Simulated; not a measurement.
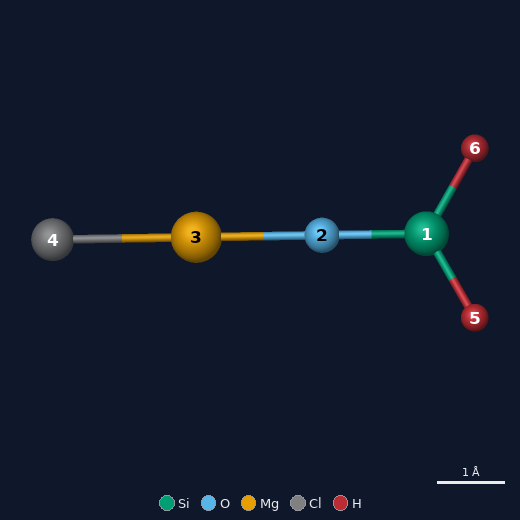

Atoms carry their numbers in the input. Charge +1, singlet. The computed structure is the end point of a PBE-D4/def2-SVP optimisation. No frequency run is at hand to confirm it as a minimum.

Give these bond angles: O2–Si1–H5, H5–Si1–H6, Si1–O2–Mg3, O2–Mg3–Cl4.

```csv
angle,degrees
O2–Si1–H5,119.4
H5–Si1–H6,121.3
Si1–O2–Mg3,179.9
O2–Mg3–Cl4,179.9
```

Cost: a run of the calculation behind this (6 atoms in its input) took 19 s of wall time on 2 threads of Intel Xeon Platinum 8259CL. The host was shared, so the time is rough. The program was a development build.
